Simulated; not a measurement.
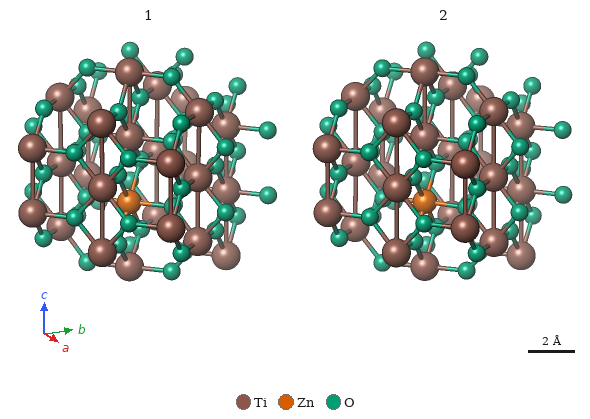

Two geometries of a defect cell of composition Ti$_{23}$ZnO$_{48}$ (cell charge −1), drawn at one scale. One is the start of a relaxation, the other its converged end. A ball-and-stick model of the atoms within 5.8 Å of the atom that moves most (axes of the cell of the calculation (origin shifted)), seen slightly off an axis.

Theory: DFT, PBEsol, PAW, plane waves. Settings: plane-wave cutoff 420 eV; k-point mesh 1 × 1 × 1; mesh shifted by (0.25, 0.25, 0.25); collinear spin; atoms relaxed in a fixed cell; force threshold 0.03 eV/Å; at most 80 steps.

**Which one is relaxed?**

Structure 1 is the relaxed one. After 10 geometry steps the energy has fallen by 1.556 eV per cell of the calculation. The largest force component goes from 2.1 to 0.025 eV/Å. The largest moves, 0.17 Å, are those of O atoms. By element the largest moves are O 0.17 Å, Ti 0.07 Å, Zn 0.03 Å. The lattice vectors keep their values. Some distances before and after: O–Zn 1.888 → 2.066 Å, O–Ti 2.012 → 1.843 Å, O–Ti 1.996 → 1.848 Å, O–Zn 1.928 → 2.057 Å. Among the angles between lasting bonds that change: Ti–O–Ti 128.2° → 136.9°, Ti–O–Ti 129.6° → 137.5°, Ti–O–Ti 130.5° → 137.8°. The run took 20 s on 1 × NVIDIA GB300 Max-Q with 8 threads of Arm Neoverse-V2, peak memory 2 GiB.

Limits of the set-up: the cell is charged, on a uniform background, and energies carry no finite-size correction.
